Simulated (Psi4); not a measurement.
**Property calculation of C2HF2**

System: C2HF2, multiplicity 2, SMILES [CH]=C(F)F.
Method: B3LYP/aug-cc-pVDZ, UKS (Psi4 1.11).

The geometry comes from this level: PBE0-D4/def2-TZVP.

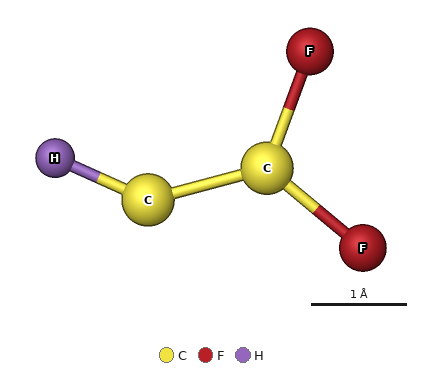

Figure 1. The structure (ball-and-stick view, seen on its broad side). Bond lengths as drawn: C–C 1.30 Å, C–F 1.31 to 1.32 Å and C–H 1.07 Å.

## Input file (job.in)
```
memory 1600 mb

molecule geom {
  0 2
  C     -0.028200     0.912700    -0.014900
  C      0.163600    -0.366100     0.124600
  F      1.043800    -0.911700     0.932500
  F     -0.492600    -1.313200    -0.520300
  H     -0.636600     1.604500    -0.563400
  symmetry c1
}

set {
  reference            uks
  puream               true
  scf_type             df
  dft_radial_points    99
  dft_spherical_points 590
  df_basis_scf         cc-pvdz-jkfit
  maxiter              100
}

e_tot, wfn = energy('b3lyp/aug-cc-pVDZ', return_wfn=True)
oeprop(wfn, 'DIPOLE', 'QUADRUPOLE', 'MULLIKEN_CHARGES', 'LOWDIN_CHARGES', title='B3LYP')
```

Run on 1 thread of Intel Xeon @ 2.50GHz (Skylake/Cascade Lake), 96 GiB of memory available, shared host.

Command:
```bash
psi4 -n 1 job.in job.out
```

## What the program printed
```
Psi4 1.11 release

   => Loading Basis Set <=

    Name: AUG-CC-PVDZ
    Role: ORBITAL
    Keyword: BASIS

         ---------------------------------------------------------
                                   SCF
                              UKS Reference
                        1 Threads,   1525 MiB Core
         ---------------------------------------------------------

  ==> Geometry <==

    Molecular point group: c1
    Full point group: C1

    Geometry (in Angstrom), charge = 0, multiplicity = 2:

       Center              X                  Y                   Z               Mass
    ------------   -----------------  -----------------  -----------------  -----------------
         C           -0.210014227953     1.453823584058    -0.151076229836    12.000000000000
         C           -0.018214227953     0.175023584058    -0.011576229836    12.000000000000
         F            0.861985772047    -0.370576415942     0.796323770164    18.998403162730
         F           -0.674414227953    -0.772076415942    -0.656476229836    18.998403162730
         H           -0.818414227953     2.145623584058    -0.699576229836     1.007825032230

  Running in c1 symmetry.

  Rotational constants: A =      0.38936  B =      0.36664  C =      0.18883 [cm^-1]
  Rotational constants: A =  11672.74899  B =  10991.68320  C =   5660.99154 [MHz]
  Nuclear repulsion =  109.976039922827638

  Charge       = 0
  Multiplicity = 2
  Electrons    = 31
  Nalpha       = 16
  Nbeta        = 15

  ==> Algorithm <==

  SCF Algorithm Type is DF.
  DIIS enabled.
  MOM disabled.
  Fractional occupation disabled.
  Guess Type is SAD.
  Energy threshold   = 1.00e-06
  Density threshold  = 1.00e-06
  Integral threshold = 1.00e-12

  ==> Primary Basis <==

  Basis Set: AUG-CC-PVDZ
    Blend: AUG-CC-PVDZ
    Number of shells: 41
    Number of basis functions: 101
    Number of Cartesian functions: 109
    Spherical Harmonics?: true
    Max angular momentum: 2

  ==> DFT Potential <==

   => LibXC <=

    Version 7.1.2

   => Composite Functional: B3LYP <=

    B3LYP Hyb-GGA Exchange-Correlation Functional

    Deriv               =              1
    GGA                 =           TRUE
    Meta                =          FALSE

    Exchange Hybrid     =           TRUE
    MP2 Hybrid          =          FALSE

   => Exchange Functionals <=

    0.0800   Slater exchange
    0.7200         Becke 88

   => Exact (HF) Exchange <=

    0.2000               HF

   => Correlation Functionals <=

    0.1900   Vosko, Wilk & Nusair (VWN5_RPA)
    0.8100   Lee, Yang & Parr

   => LibXC Density Thresholds  <==

    XC_HYB_GGA_XC_B3LYP:  1.00E-15

   => Molecular Quadrature <=

    Radial Scheme          =       TREUTLER
    Pruning Scheme         =           NONE
    Nuclear Scheme         =       TREUTLER

    Blocking Scheme        =         OCTREE
    BS radius alpha        =              1
    Pruning alpha          =              1
    Radial Points          =             99
    Spherical Points       =            590
    Total Points           =         284012
    Total Blocks           =           2092
    Max Points             =            256
    Max Functions          =            101
    Weights Tolerance      =       1.00E-15

   => Loading Basis Set <=

    Name: CC-PVDZ-JKFIT
    Role: JKFIT
    Keyword: DF_BASIS_SCF

  ==> Integral Setup <==

  DFHelper Memory: AOs need 0.025 GiB; user supplied 0.360 GiB.
  SCF_SUBTYPE=INCORE selected. In-core MEM_DF algorithm will be used.
  Using in-core AOs.

  ==> MemDFJK: Density-Fitted J/K Matrices <==

    J tasked:                   Yes
    K tasked:                   Yes
    wK tasked:                   No
    Memory [MiB]:               368
    Algorithm:                 Core
    Schwarz Cutoff:           1E-12
    Mask sparsity (%):       0.0000
    Fitting Condition:        1E-10

   => Auxiliary Basis Set <=

  Basis Set: CC-PVDZ-JKFIT
    Blend: CC-PVDZ-JKFIT
    Number of shells: 105
    Number of basis functions: 303
    Number of Cartesian functions: 349
    Spherical Harmonics?: true
    Max angular momentum: 3

  Cached 100.0% of DFT collocation blocks in 0.758 [GiB].

  Minimum eigenvalue in the overlap matrix is 1.1269666847E-04.
  Reciprocal condition number of the overlap matrix is 1.5453144255E-05.
    Using symmetric orthogonalization.

  ==> Pre-Iterations <==

  SCF Guess: Superposition of Atomic Densities via on-the-fly atomic UHF (no occupation information).

   -------------------------
    Irrep   Nso     Nmo
   -------------------------
     A        101     101
   -------------------------
    Total     101     101
   -------------------------

  ==> Iterations <==

                           Total Energy        Delta E     RMS |[F,P]|

   @DF-UKS iter SAD:  -276.00667145962109   -2.76007e+02   0.00000e+00
   @DF-UKS iter   1:  -276.24759992153508   -2.40928e-01   5.39296e-03 DIIS/ADIIS
   @DF-UKS iter   2:  -276.20542410406665    4.21758e-02   5.69538e-03 DIIS/ADIIS
   @DF-UKS iter   3:  -276.39222183898750   -1.86798e-01   1.72234e-03 DIIS/ADIIS
   @DF-UKS iter   4:  -276.40705778732371   -1.48359e-02   3.02879e-04 DIIS/ADIIS
   @DF-UKS iter   5:  -276.40744860492077   -3.90818e-04   1.22599e-04 DIIS/ADIIS
   @DF-UKS iter   6:  -276.40751431020612   -6.57053e-05   4.09252e-05 DIIS
   @DF-UKS iter   7:  -276.40753388878932   -1.95786e-05   1.47152e-05 DIIS
   @DF-UKS iter   8:  -276.40754214720306   -8.25841e-06   8.93439e-06 DIIS
   @DF-UKS iter   9:  -276.40754344707040   -1.29987e-06   6.14151e-06 DIIS
   @DF-UKS iter  10:  -276.40754393265200   -4.85582e-07   1.17043e-06 DIIS
   @DF-UKS iter  11:  -276.40754395894425   -2.62922e-08   2.31583e-07 DIIS
  Energy and wave function converged.

  ==> Post-Iterations <==

   Electrons on quadrature grid:
      Nalpha   =   16.0000000507 ; deviation = 5.067e-08
      Nbeta    =   15.0000000280 ; deviation = 2.804e-08
      Ntotal   =   31.0000000787 ; deviation = 7.871e-08

   @Spin Contamination Metric:   8.333331321E-03
   @S^2 Expected:                7.500000000E-01
   @S^2 Observed:                7.583333313E-01
   @S   Expected:                5.000000000E-01
   @S   Observed:                5.000000000E-01

    Orbital Energies [Eh]
    ---------------------

    Alpha Occupied:

       1A    -24.765010     2A    -24.764109     3A    -10.376180
       4A    -10.240071     5A     -1.317475     6A     -1.256133
       7A     -0.810873     8A     -0.661156     9A     -0.604445
      10A     -0.551606    11A     -0.544376    12A     -0.469471
      13A     -0.466784    14A     -0.449427    15A     -0.300870
      16A     -0.294399

    Alpha Virtual:

      17A     -0.007772    18A     -0.003286    19A      0.022766
      20A      0.047297    21A      0.056340    22A      0.060796
      23A      0.076750    24A      0.091943    25A      0.096181
      26A      0.143330    27A      0.152175    28A      0.179936
      29A      0.181854    30A      0.203894    31A      0.221209
      32A      0.249003    33A      0.256930    34A      0.263115
      35A      0.270324    36A      0.285810    37A      0.288641
      38A      0.317978    39A      0.372243    40A      0.380953
      41A      0.403502    42A      0.451844    43A      0.475345
      44A      0.479926    45A      0.493388    46A      0.502417
      47A      0.521403    48A      0.577267    49A      0.581017
      50A      0.620102    51A      0.672505    52A      0.753141
      53A      0.772397    54A      0.791360    55A      0.827737
      56A      0.890715    57A      0.953448    58A      1.077418
      59A      1.171117    60A      1.188325    61A      1.197114
      62A      1.231408    63A      1.244335    64A      1.285512
      65A      1.307096    66A      1.322683    67A      1.339991
      68A      1.404209    69A      1.409729    70A      1.437809
      71A      1.475879    72A      1.514043    73A      1.556331
      74A      1.571583    75A      1.589992    76A      1.674003
      77A      1.765889    78A      1.781283    79A      1.809830
      80A      1.880559    81A      2.000532    82A      2.001384
      83A      2.152430    84A      2.193489    85A      2.237628
      86A      2.312500    87A      2.405082    88A      2.631582
      89A      2.948233    90A      3.068155    91A      3.478765
      92A      4.442862    93A      4.462616    94A      4.484274
      95A      4.498337    96A      4.514868    97A      4.516987
      98A      4.542580    99A      4.563497   100A      4.661188
     101A      4.751938

    Beta Occupied:

       1A    -24.763568     2A    -24.763309     3A    -10.377363
       4A    -10.224585     5A     -1.315312     6A     -1.253224
       7A     -0.787724     8A     -0.652581     9A     -0.597748
      10A     -0.545950    11A     -0.536947    12A     -0.467261
      13A     -0.460894    14A     -0.446064    15A     -0.281812

    Beta Virtual:

      16A     -0.134620    17A     -0.006178    18A      0.000850
      19A      0.023218    20A      0.054925    21A      0.058725
      22A      0.065027    23A      0.077842    24A      0.094167
      25A      0.098993    26A      0.146213    27A      0.158662
      28A      0.181045    29A      0.187602    30A      0.206567
      31A      0.223755    32A      0.253645    33A      0.256901
      34A      0.266249    35A      0.270372    36A      0.294463
      37A      0.299132    38A      0.325589    39A      0.379462
      40A      0.387766    41A      0.406590    42A      0.457516
      43A      0.477114    44A      0.483793    45A      0.506362
      46A      0.518447    47A      0.525453    48A      0.579723
      49A      0.600050    50A      0.631352    51A      0.677545
      52A      0.762159    53A      0.780610    54A      0.796800
      55A      0.827986    56A      0.900075    57A      0.971347
      58A      1.085857    59A      1.170727    60A      1.198326
      61A      1.200220    62A      1.234027    63A      1.247568
      64A      1.291864    65A      1.307447    66A      1.334091
      67A      1.362891    68A      1.404691    69A      1.416771
      70A      1.452998    71A      1.489137    72A      1.534501
      73A      1.562439    74A      1.580631    75A      1.603348
      76A      1.679223    77A      1.777484    78A      1.782920
      79A      1.820832    80A      1.887734    81A      2.007335
      82A      2.009242    83A      2.156347    84A      2.202377
      85A      2.256004    86A      2.334489    87A      2.415715
      88A      2.635987    89A      2.966717    90A      3.070873
      91A      3.484948    92A      4.443168    93A      4.463393
      94A      4.486625    95A      4.500529    96A      4.514867
      97A      4.520750    98A      4.544384    99A      4.566754
     100A      4.664488   101A      4.753224

    Final Occupation by Irrep:
              A
    DOCC [    15 ]
    SOCC [     1 ]
    NA   [    16 ]
    NB   [    15 ]

  @DF-UKS Final Energy:  -276.40754395894425

   => Energetics <=

    Nuclear Repulsion Energy =            109.9760399228276384
    One-Electron Energy =                -598.8121772311733366
    Two-Electron Energy =                 238.3504339937226462
    DFT Exchange-Correlation Energy =     -25.9218406443211755
    Empirical Dispersion Energy =           0.0000000000000000
    VV10 Nonlocal Energy =                  0.0000000000000000
    Total Energy =                       -276.4075439589442453

  UHF NO Occupations:
  HONO-2 :   14  A 1.9992077
  HONO-1 :   15  A 1.9968890
  HONO-0 :   16  A 1.0000000
  LUNO+0 :   17  A 0.0031110
  LUNO+1 :   18  A 0.0007923
  LUNO+2 :   19  A 0.0001629
  LUNO+3 :   20  A 0.0000863

Computation Completed

Properties will be evaluated at   0.000000,   0.000000,   0.000000 [a0]

Properties computed using the SCF density matrix

 Multipole Moments:

 ------------------------------------------------------------------------------------
     Multipole            Electronic (a.u.)      Nuclear  (a.u.)        Total (a.u.)
 ------------------------------------------------------------------------------------

 L = 1.  Multiply by 2.5417464519 to convert [e a0] to [Debye]
 Dipole X            :          0.7219132           -0.9441848           -0.2222716
 Dipole Y            :         -2.6781352            3.0893831            0.4112478
 Dipole Z            :          0.5923537           -0.7877571           -0.1954035
 Magnitude           :                                                    0.5066675

 ------------------------------------------------------------------------------------

	total time  =         27 seconds =       0.45 minutes

Properties will be evaluated at   0.000000,   0.000000,   0.000000 [a0]

Properties computed using the B3LYP density matrix

 Multipole Moments:

 ------------------------------------------------------------------------------------
     Multipole            Electronic (a.u.)      Nuclear  (a.u.)        Total (a.u.)
 ------------------------------------------------------------------------------------

 L = 1.  Multiply by 2.5417464519 to convert [e a0] to [Debye]
 Dipole X            :          0.7219132           -0.9441848           -0.2222716
 Dipole Y            :         -2.6781352            3.0893831            0.4112478
 Dipole Z            :          0.5923537           -0.7877571           -0.1954035
 Magnitude           :                                                    0.5066675

 L = 2.  Multiply by 1.3450342976 to convert [e a0^2] to [Debye ang]
 Quadrupole XX       :        -58.1178604           41.8425753          -16.2752851
 Quadrupole XY       :          5.3169297           -6.4124494           -1.0955197
 Quadrupole XZ       :        -39.0339422           39.0195513           -0.0143909
 Quadrupole YY       :       -100.9977928           85.9554520          -15.0423408
 Quadrupole YZ       :          2.3167708           -3.3041420           -0.9873712
 Quadrupole ZZ       :        -52.8125782           36.4712437          -16.3413345
 Traceless XX        :         12.5248834          -12.9138483           -0.3889650
 Traceless YY        :        -30.3550490           31.1990283            0.8439793
 Traceless ZZ        :         17.8301656          -18.2851800           -0.4550143

 ------------------------------------------------------------------------------------
  Mulliken Charges: (a.u.)
   Center  Symbol    Alpha    Beta     Spin     Total
       1     C     3.55937  2.47290  1.08647 -0.03228
       2     C     2.31359  2.42722 -0.11362  1.25919
       3     F     4.68227  4.67326  0.00901 -0.35552
       4     F     4.70073  4.66929  0.03144 -0.37002
       5     H     0.74403  0.75733 -0.01330 -0.50137

   Total alpha = 16.00000, Total beta = 15.00000, Total charge = -0.00000

  Lowdin Charges: (a.u.)
   Center  Symbol    Alpha    Beta     Spin     Total
       1     C     3.24828  2.48275  0.76552  0.26897
       2     C     3.28282  3.17693  0.10588 -0.45975
       3     F     4.43605  4.41973  0.01633  0.14422
       4     F     4.45018  4.40910  0.04109  0.14072
       5     H     0.58266  0.51149  0.07118 -0.09415

  Total alpha = 16.00000, Total beta = 15.00000, Total charge = -0.00000

    Psi4 run time: 0:00:26.92
```

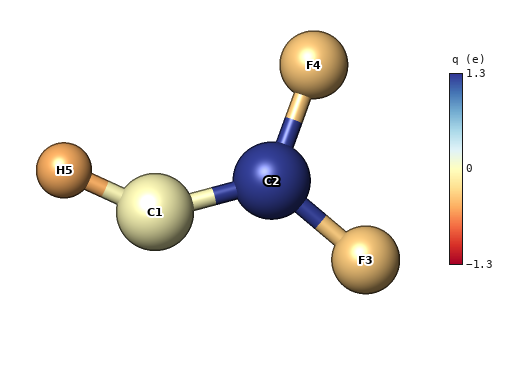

Figure 2. Mulliken charges, as the colour of each atom (ball-and-stick view, seen on its broad side; atoms are numbered from 1 in the order of the input). By element: C −0.03 to +1.26, F −0.37 to −0.36 and H −0.50 e.

## Key numbers

```csv
quantity,value
outcome,converged
total energy,−276.407544 hartree
basis functions,101
⟨S²⟩,0.758
dipole moment,1.29 D
wall time,29 s
peak memory,1 GiB
```
